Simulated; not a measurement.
# Thickness series of a Mo/GaN/ZrN junction, part 5 of 7

Aim: the conductance of Mo/GaN/ZrN junctions as the barrier thickens. The lower electrode is Mo bcc(001), the upper one ZrN rock salt(001); the barrier is GaN zinc blende(001) (Ga and N faces). In the first transport cell, after relaxation, the nearest pair of electrode and barrier is Mo–Ga at 2.81 Å, at a slant, at the lower face and Zr–N at 2.22 Å, at a slant, at the upper one. All share a net of side 3.184 Å, which strains the lower electrode by +1.1 %, the upper one by -2.1 % and the barrier by -1.0 %, against typed lattice constants near PBE's. The first steps treat the bulk electrodes alone.

PBE DFT, plane waves, PAW files (the session's first sound run).

So far, transmission at the Fermi level (a spin, zone mean): step 5 (transmission over a wide range of energy) 0.00561. Also channels of the lower lead: step 5 1.7.

### Step 6. Conductance on a fine mesh, atomic planes in the barrier 4, gap between the electrodes 7.07 Å

Level of this step: PBE DFT, plane waves, PAW files; ballistic transmission by layer matching between semi-infinite leads.

System of this step: Mo/GaN/ZrN. The cell holds 39 atoms: 11 Mo, 2 Ga, 14 N and 12 Zr. Cell: a = 3.184 Å, b = 3.184 Å, c = 62.244 Å, α = 90.0°, β = 90.0°, γ = 90.0°. Regions: left electrode, 11 atoms (11 Mo); barrier, 4 atoms (2 Ga and 2 N); right electrode, 24 atoms (12 N and 12 Zr). Vacuum lies along c.

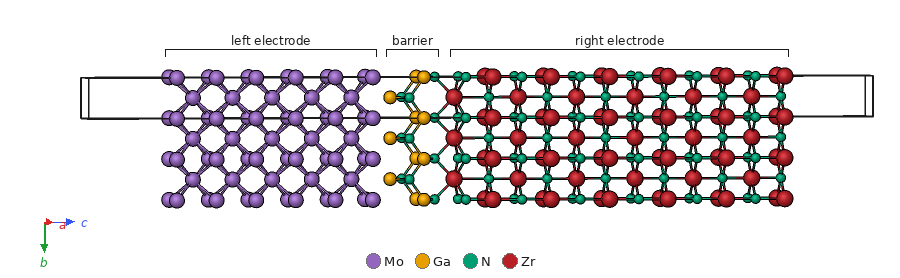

The cell of this step (molybdenum purple, gallium orange, nitrogen teal, zirconium red). 1×3×1 cells are drawn. Some periodic images of atoms are drawn too.

The conductance needs T(E) within ten thermal energies of the Fermi level, on steps under 1.5 kT, and a finer mesh (26×26), since the current can rest on few wavevectors.

input.yaml

```yaml
crystal:
  lattice:
    - [3.184, 0.0, 0.0]
    - [0.0, 3.184, 0.0]
    - [0.0, 0.0, 62.2436642866]
  atoms:
    - { symbol: Mo, position: [0.0, 0.0, 0.1124612453] }
    - { symbol: Mo, position: [0.5, 0.5, 0.1377190484] }
    - { symbol: Mo, position: [0.0, 0.0, 0.1629768514] }
    - { symbol: Mo, position: [0.5, 0.5, 0.1882346545] }
    - { symbol: Mo, position: [0.0, 0.0, 0.2134924575] }
    - { symbol: Mo, position: [0.5, 0.5, 0.2387502605] }
    - { symbol: Mo, position: [0.0, 0.0, 0.2640080636] }
    - { symbol: Mo, position: [0.5, 0.5, 0.2892658666] }
    - { symbol: Mo, position: [0.0, 0.0, 0.3145236697] }
    - { symbol: Mo, position: [0.5, 0.5, 0.3397814727] }
    - { symbol: Mo, position: [0.0, 0.0, 0.3622260706] }
    - { symbol: Ga, position: [0.5, 0.5, 0.3893055182] }
    - { symbol: "N", position: [0.0, 0.5, 0.408886391] }
    - { symbol: Ga, position: [0.0, 0.0, 0.4274343155] }
    - { symbol: "N", position: [0.5, 0.0, 0.4458963422] }
    - { symbol: "N", position: [0.0, 0.0, 0.4809022183] }
    - { symbol: Zr, position: [0.5, 0.5, 0.4708523522] }
    - { symbol: "N", position: [0.5, 0.5, 0.515294167] }
    - { symbol: Zr, position: [0.0, 0.0, 0.515294167] }
    - { symbol: "N", position: [0.0, 0.0, 0.5525186258] }
    - { symbol: Zr, position: [0.5, 0.5, 0.5525186258] }
    - { symbol: "N", position: [0.5, 0.5, 0.5897430846] }
    - { symbol: Zr, position: [0.0, 0.0, 0.5897430846] }
    - { symbol: "N", position: [0.0, 0.0, 0.6269675433] }
    - { symbol: Zr, position: [0.5, 0.5, 0.6269675433] }
    - { symbol: "N", position: [0.5, 0.5, 0.6641920021] }
    - { symbol: Zr, position: [0.0, 0.0, 0.6641920021] }
    - { symbol: "N", position: [0.0, 0.0, 0.7014164608] }
    - { symbol: Zr, position: [0.5, 0.5, 0.7014164608] }
    - { symbol: "N", position: [0.5, 0.5, 0.7386409196] }
    - { symbol: Zr, position: [0.0, 0.0, 0.7386409196] }
    - { symbol: "N", position: [0.0, 0.0, 0.7758653784] }
    - { symbol: Zr, position: [0.5, 0.5, 0.7758653784] }
    - { symbol: "N", position: [0.5, 0.5, 0.8130898371] }
    - { symbol: Zr, position: [0.0, 0.0, 0.8130898371] }
    - { symbol: "N", position: [0.0, 0.0, 0.8503142959] }
    - { symbol: Zr, position: [0.5, 0.5, 0.8503142959] }
    - { symbol: "N", position: [0.5, 0.5, 0.8875387547] }
    - { symbol: Zr, position: [0.0, 0.0, 0.8875387547] }
kpoints:
  mp_grid: { grid: [8, 8, 1] }
scf:
  occupations: { method: fermi_dirac, width: 0.1 }
  max_iter: 150
hamiltonian:
  xc: pbe
output:
  transmission:
    kmesh: [26, 26]
    e_range: [-0.26, 0.27]
    de: 0.0375
    leads: [[4, 5], [27, 29]]
```

The run is started by

```sh
dft run input.yaml --threads 4 --pin off --max-ram 10240MiB --backend cpu --events-out ev --progress --plain --runs-dir out
```

Numbers of over 12 decimals in the logs are rounded to 6 here.

Log:

```text
[...]
Crystal: 39 atoms, lattice volume = 631.017 Å³
Basis set: ecut = 420 eV, 12393 PW (Γ)
Bands: 237, of which v1, the nominal top of the filled ones, is band 197 counted from 1 (196 counted from 0)
Symmetry: 4 space group operations
[...]
k-points: 25 of 64
[...]
SCF iter   1: F=—  HF=-117703.281205 eV  |F-HF|=—  |Δ(HF+E_count)|=         —  Δρ=1.32e-2  dr2=1.60e2  ethr=1.77e-3  ⟨swp⟩=8.6  Hψ=27665  notcnv=0  defer=11
[...]
SCF iter  11: F=-117702.657919 eV  HF=-117702.657919 eV  |F-HF|=5.78e-8  |Δ(HF+E_count)|=   4.55e-9  Δρ=1.24e-6  dr2=6.98e-8  ethr=2.54e-11  ⟨swp⟩=11.1  Hψ=16095  notcnv=0
SCF 1 converged in 11 iterations: F = -117702.657919 eV  dr2 = 6.98e-8
[...]
transmission: 1118 of 11172 steps passed
transmission: 2235 of 11172 steps passed
[...]
transmission: 11172 of 11172 steps passed
SCF converged after 11 iterations
Free energy (F): -117702.657919 eV
[...]
Internal energy: -117702.060268 eV  (E = F + TS)
E sigma→0 (E₀):  -117702.359093 eV
Entropy (-TS):   -0.597651 eV (-15.324 meV/atom)
Fermi energy:    13.963190 eV
[...]
--- Band table (eV; the first three rows and the last of 25) ---
  k-point 0: bands = [... 193 lower, 12.9190, 12.9215, 12.9706, 13.1280, 13.1282, 13.2013, 13.2019, 13.2851, ... 36 higher]
  k-point 1: bands = [... 193 lower, 13.1666, 13.2033, 13.2822, 13.3728, 13.4407, 13.5357, 13.6256, 13.7058, ... 36 higher]
  k-point 2: bands = [... 193 lower, 13.6280, 13.6814, 13.8817, 13.8870, 14.0997, 14.1285, 14.2506, 14.3218, ... 36 higher]
  k-point 24: bands = [... 193 lower, 13.2883, 13.6755, 13.8602, 13.8653, 14.1002, 14.4611, 14.6967, 14.7065, ... 36 higher]
--- Transmission ---
  basis      : 89 plane waves across, 57 finite elements along
  points     : 196, standing for a mesh of 26 x 26
  filling    : by the input's occupations and mesh, since the crystals that have channels conduct as metals do. If one of these is a semiconductor, that mesh has misplaced its level
[...]
filled         : 22.6 meV under the level at which it is neutral
    channels       : 1.600592e0 a spin
    conductance    : 1.2371e15 S/m² at 300 K; may be off by some 0.0 % by where its bands' edges are placed, 4.9 % from the k-mesh, 0.9 % from the distance to neutral
    slowest decay  : 0.0585 /Å at (0.1923, 0.4615)
[...]
filled         : 1.2 meV under the level at which it is neutral
    channels       : 1.384615e0 a spin
[...]
slowest decay  : 0.1210 /Å at (0.3846, 0.0769)
  junction   : crystal 0 to crystal 1, 14.77 to 41.80 Å
    transmission   : 2.400586e-2 a spin
    conductance    : 1.7605e13 S/m² at 300 K (1.1119e13 on every other point, 1.7744e13 on every other energy)
    error estimate : 0.8 % from the energy spacing and 0.4 % from band edges of the leads and from resonances (wavevectors taken as independent; lower de), 44.6 % from the k-mesh, 58.5 % from the steps of its leads' Hamiltonians or their offsets (lay more layers), 3.2 % from the distance to neutral
    resistance     : 5.5919e-2 Ω µm² beyond half of each lead's own
```

Run time: 14 min. Hardware: 4 threads of Arm Neoverse V1, shared host; peak memory 4.6 GiB; 42 min of CPU time.

This step gave:

```
free energy                                         : -117702.6579 eV
Fermi energy                                        : 13.96 eV
transmission at the Fermi level (a spin, zone mean) : 0.02401
channels of the lower lead                          : 1.601
channels of the upper lead                          : 1.385
potential step in the lower lead                    : 56.5 meV
ballistic conductance of the lower lead             : 1.24e15 S/m²
potential step in the upper lead                    : 9.3 meV
ballistic conductance of the upper lead             : 1.04e15 S/m²
junction conductance                                : 1.76e13 S/m²
error estimates by source, in the log's order       : 0.8, 0.4, 44.6, 58.5, 3.2 %
resistance-area product beyond the leads            : 0.05592 Ω um²
```

One spin. The transmission, zone mean by energy, zero at the Fermi level:

```
energy (eV)  transmission, zone mean
     -0.260                   0.0208
     -0.223                   0.0215
     -0.185                   0.0223
     -0.147                   0.0181
     -0.110                   0.0194
     -0.072                   0.0190
     -0.035                   0.0217
      0.003                   0.0240
      0.040                   0.0240
      0.077                   0.0248
      0.115                   0.0283
      0.152                   0.0399
      0.190                   0.0492
      0.228                   0.0518
      0.265                   0.0497
```

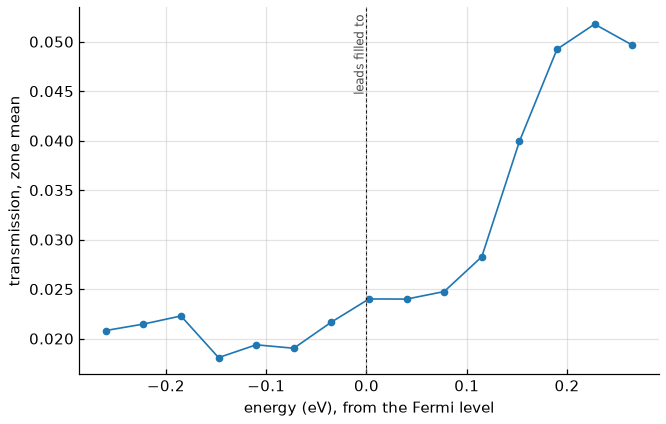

Transmission, zone mean against energy.

One spin. Open channels, zone mean against energy, zero at the Fermi level:

```
energy (eV)  lower lead  upper lead
     -0.260        1.57        1.22
     -0.223        1.61        1.25
     -0.185        1.61        1.27
     -0.147        1.62        1.28
     -0.110        1.59        1.30
     -0.072        1.61        1.35
     -0.035        1.58        1.35
      0.003        1.60        1.38
      0.040        1.63        1.36
      0.077        1.73        1.37
      0.115        1.72        1.40
      0.152        1.78        1.44
      0.190        1.87        1.47
      0.228        1.91        1.48
      0.265        1.98        1.44
```

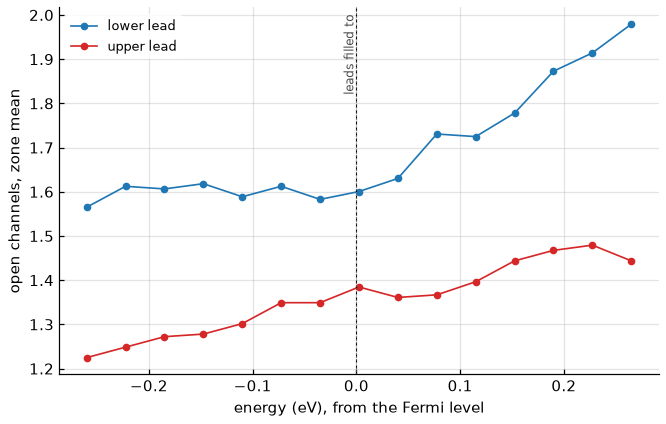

Open channels, zone mean, plotted against energy.

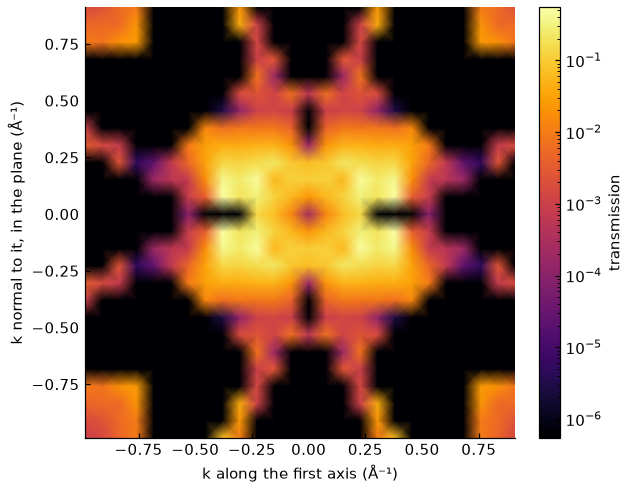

Transmission over k1 and k2. At 0.0025 eV from the Fermi level; zeros and values more than six decades under the largest are shown at that floor.

G = 1.8e13 S/m² (1/G = 0.0568 Ω µm²). The largest error estimate is 58 %, from the leads' potential steps. In the worse lead the potential repeats within 56 meV, which the program flags as too much for a lead, so G carries that doubt. By hand, Landauer's formula with T at one energy: G = (e²/h) ΣT / A = 3.874e-5 S × 0.0480 / 10.14 Å² = 1.8e13 S/m², with T summed over both spins. The printed value averages T over the Fermi window and is 0.96 times this.

### Step 7. Conductance on a fine mesh, atomic planes in the barrier 6, gap between the electrodes 9.37 Å

System of this step: Mo/GaN/ZrN. The cell holds 41 atoms: 11 Mo, 3 Ga, 15 N and 12 Zr. Cell: a = 3.184 Å, b = 3.184 Å, c = 64.540 Å, α = 90.0°, β = 90.0°, γ = 90.0°. Regions: left electrode, 11 atoms (11 Mo); barrier, 6 atoms (3 Ga and 3 N); right electrode, 24 atoms (12 N and 12 Zr). Vacuum lies along c.

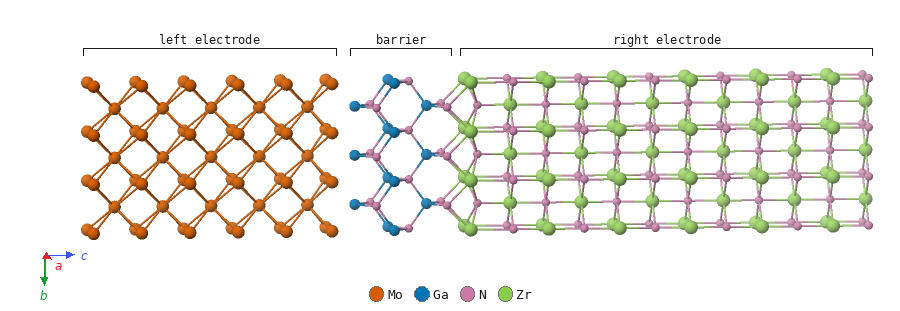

The cell of this step (molybdenum orange, gallium blue, nitrogen pink, zirconium green). 1×3×1 cells are drawn. Some periodic images of atoms are drawn too.

Barrier layers are added or taken out in the middle, and the relaxed faces stay.

input.yaml

```yaml
crystal:
  lattice:
    - [3.184, 0.0, 0.0]
    - [0.0, 3.184, 0.0]
    - [0.0, 0.0, 64.5396309107]
  atoms:
    - { symbol: Mo, position: [0.0, 0.0, 0.1084604901] }
    - { symbol: Mo, position: [0.5, 0.5, 0.1328197588] }
    - { symbol: Mo, position: [0.0, 0.0, 0.1571790276] }
    - { symbol: Mo, position: [0.5, 0.5, 0.1815382963] }
    - { symbol: Mo, position: [0.0, 0.0, 0.205897565] }
    - { symbol: Mo, position: [0.5, 0.5, 0.2302568338] }
    - { symbol: Mo, position: [0.0, 0.0, 0.2546161025] }
    - { symbol: Mo, position: [0.5, 0.5, 0.2789753712] }
    - { symbol: Mo, position: [0.0, 0.0, 0.30333464] }
    - { symbol: Mo, position: [0.5, 0.5, 0.3276939087] }
    - { symbol: Mo, position: [0.0, 0.0, 0.3493400507] }
    - { symbol: Ga, position: [0.5, 0.5, 0.3754561599] }
    - { symbol: "N", position: [0.0, 0.5, 0.3943404524] }
    - { symbol: Ga, position: [0.0, 0.0, 0.4122285434] }
    - { symbol: "N", position: [0.5, 0.0, 0.4299574613] }
    - { symbol: Ga, position: [0.5, 0.5, 0.447971323] }
    - { symbol: "N", position: [0.0, 0.5, 0.4656083159] }
    - { symbol: "N", position: [0.5, 0.5, 0.4993688746] }
    - { symbol: Zr, position: [0.0, 0.0, 0.4896765277] }
    - { symbol: "N", position: [0.0, 0.0, 0.5325373461] }
    - { symbol: Zr, position: [0.5, 0.5, 0.5325373461] }
    - { symbol: "N", position: [0.5, 0.5, 0.5684375625] }
    - { symbol: Zr, position: [0.0, 0.0, 0.5684375625] }
    - { symbol: "N", position: [0.0, 0.0, 0.6043377789] }
    - { symbol: Zr, position: [0.5, 0.5, 0.6043377789] }
    - { symbol: "N", position: [0.5, 0.5, 0.6402379953] }
    - { symbol: Zr, position: [0.0, 0.0, 0.6402379953] }
    - { symbol: "N", position: [0.0, 0.0, 0.6761382116] }
    - { symbol: Zr, position: [0.5, 0.5, 0.6761382116] }
    - { symbol: "N", position: [0.5, 0.5, 0.712038428] }
    - { symbol: Zr, position: [0.0, 0.0, 0.712038428] }
    - { symbol: "N", position: [0.0, 0.0, 0.7479386444] }
    - { symbol: Zr, position: [0.5, 0.5, 0.7479386444] }
    - { symbol: "N", position: [0.5, 0.5, 0.7838388608] }
    - { symbol: Zr, position: [0.0, 0.0, 0.7838388608] }
    - { symbol: "N", position: [0.0, 0.0, 0.8197390771] }
    - { symbol: Zr, position: [0.5, 0.5, 0.8197390771] }
    - { symbol: "N", position: [0.5, 0.5, 0.8556392935] }
    - { symbol: Zr, position: [0.0, 0.0, 0.8556392935] }
    - { symbol: "N", position: [0.0, 0.0, 0.8915395099] }
    - { symbol: Zr, position: [0.5, 0.5, 0.8915395099] }
kpoints:
  mp_grid: { grid: [8, 8, 1] }
scf:
  occupations: { method: fermi_dirac, width: 0.1 }
  max_iter: 150
hamiltonian:
  xc: pbe
output:
  transmission:
    kmesh: [26, 26]
    e_range: [-0.26, 0.27]
    de: 0.0375
    leads: [[4, 5], [29, 31]]
```

Log:

```text
[...]
Crystal: 41 atoms, lattice volume = 654.293 Å³
Basis set: ecut = 420 eV, 12839 PW (Γ)
Bands: 248, of which v1, the nominal top of the filled ones, is band 206 counted from 1 (205 counted from 0)
Symmetry: 4 space group operations
[...]
k-points: 25 of 64
[...]
SCF iter   1: F=—  HF=-121871.188016 eV  |F-HF|=—  |Δ(HF+E_count)|=         —  Δρ=1.31e-2  dr2=1.95e2  ethr=1.77e-3  ⟨swp⟩=8.6  Hψ=28217  notcnv=0  defer=14
[...]
SCF iter  11: F=-121870.543875 eV  HF=-121870.543875 eV  |F-HF|=6.94e-8  |Δ(HF+E_count)|=   7.86e-9  Δρ=1.24e-6  dr2=8.44e-8  ethr=2.43e-11  ⟨swp⟩=10.2  Hψ=20367  notcnv=0
SCF 1 converged in 11 iterations: F = -121870.543875 eV  dr2 = 8.44e-8
[...]
transmission: 1157 of 11564 steps passed
transmission: 2313 of 11564 steps passed
[...]
transmission: 11564 of 11564 steps passed
SCF converged after 11 iterations
Free energy (F): -121870.543875 eV
[...]
Internal energy: -121869.946235 eV  (E = F + TS)
E sigma→0 (E₀):  -121870.245055 eV
Entropy (-TS):   -0.597640 eV (-14.577 meV/atom)
Fermi energy:    13.838720 eV
[...]
--- Band table (eV; the first three rows and the last of 25) ---
  k-point 0: bands = [... 202 lower, 12.7951, 12.7977, 12.9235, 13.0038, 13.0457, 13.0781, 13.0786, 13.1625, ... 38 higher]
  k-point 1: bands = [... 202 lower, 13.0430, 13.1075, 13.1959, 13.2486, 13.3588, 13.4054, 13.5013, 13.5817, ... 38 higher]
  k-point 2: bands = [... 202 lower, 13.5036, 13.5569, 13.7370, 13.7614, 13.9752, 14.0039, 14.1261, 14.1978, ... 38 higher]
  k-point 24: bands = [... 202 lower, 13.1573, 13.5664, 13.7351, 13.7404, 13.9639, 14.4803, 14.4855, 14.5816, ... 38 higher]
--- Transmission ---
  basis      : 89 plane waves across, 59 finite elements along
  points     : 196, standing for a mesh of 26 x 26
[...]
filled         : 22.5 meV under the level at which it is neutral
    channels       : 1.600592e0 a spin
[...]
slowest decay  : 0.0586 /Å at (0.1923, 0.4615)
[...]
filled         : 1.7 meV under the level at which it is neutral
    channels       : 1.384615e0 a spin
[...]
slowest decay  : 0.1218 /Å at (0.3846, 0.0769)
  junction   : crystal 0 to crystal 1, 14.77 to 44.10 Å
    transmission   : 1.763109e-2 a spin
[...]
resistance     : 8.8020e-2 Ω µm² beyond half of each lead's own
```

The job ended after 16 min (4 threads; peak memory 5 GiB; 46 min of CPU time).

This step gave:

```yaml
free_energy: -121870.5439 eV
fermi_energy: 13.84 eV
transmission_at_the_fermi_level_a_spin_zone_mean: 0.01763
potential_step_in_the_lower_lead: 56.6 meV
junction_conductance: 1.12e13 S/m²
error_estimates_by_source_in_the_log_s_order: 2.3, 0.5, 43.5, 93.2, 11.7 %
resistance_area_product_beyond_the_leads: 0.08802 Ω um²
```

One spin. Table of transmission, zone mean by energy, zero at the Fermi level:

```
energy (eV)  transmission, zone mean
     -0.260                  0.00495
     -0.223                  0.00547
     -0.185                  0.00831
     -0.147                  0.00853
     -0.110                  0.00836
     -0.072                  0.00730
     -0.035                  0.00932
      0.003                   0.0176
      0.040                   0.0180
      0.077                   0.0203
      0.115                   0.0185
      0.152                   0.0224
      0.190                   0.0181
      0.228                   0.0164
      0.265                   0.0144
```

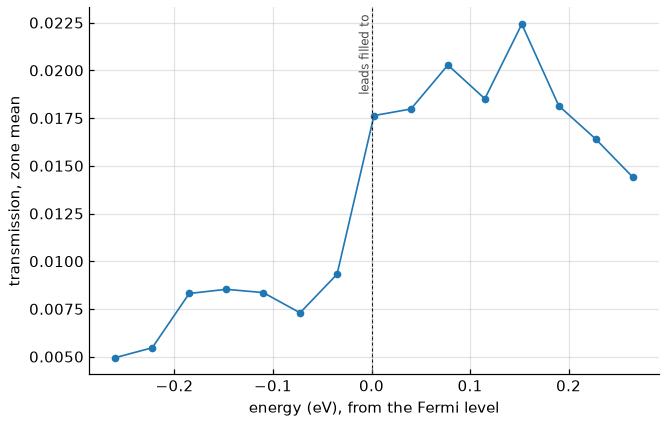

Transmission, zone mean against energy.

One spin. Table of open channels, zone mean by energy, zero at the Fermi level:

```
energy (eV)  lower lead  upper lead
     -0.260        1.57        1.22
     -0.223        1.61        1.25
     -0.185        1.61        1.27
     -0.147        1.62        1.27
     -0.110        1.59        1.30
     -0.072        1.61        1.31
     -0.035        1.58        1.35
      0.003        1.60        1.38
      0.040        1.63        1.36
      0.077        1.73        1.37
      0.115        1.72        1.40
      0.152        1.78        1.44
      0.190        1.87        1.47
      0.228        1.91        1.48
      0.265        1.98        1.44
```

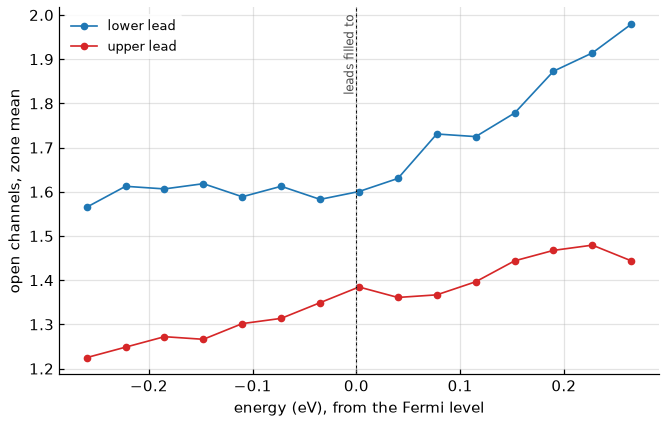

Open channels, zone mean, plotted against energy.

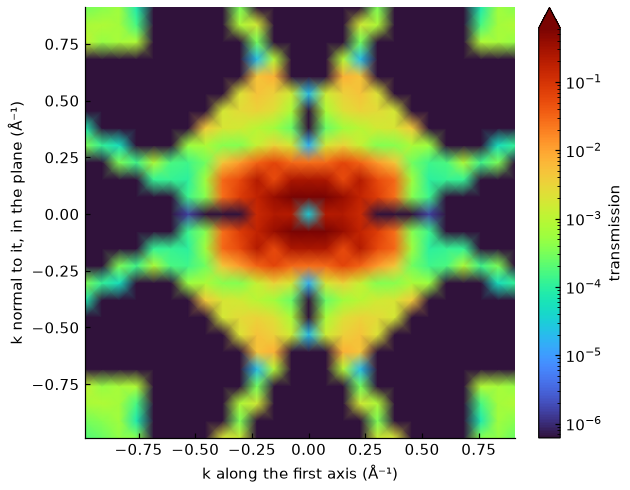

Transmission over k1 and k2. At 0.0025 eV from the Fermi level; zeros and values more than six decades under the largest are shown at that floor.

G = 1.1e13 S/m² (1/G = 0.0889 Ω µm²), 0.64 times the step before of this kind, a change inside the error estimates. The largest error estimate is 93 %, from the leads' potential steps. In the worse lead the potential repeats within 57 meV, which the program flags as too much for a lead, so G carries that doubt.

(Part 5 of 7 ends here.)

[Logs are printed without paths, hosts, clocks, repeated set-up lines and the standing remarks that a program may print on its own settings, such as how far it seeks lower states.]

[Hosts, paths, dates, database ids (printed as entryN), source tags and the programs' standing remarks are cut or masked in the printed files.]
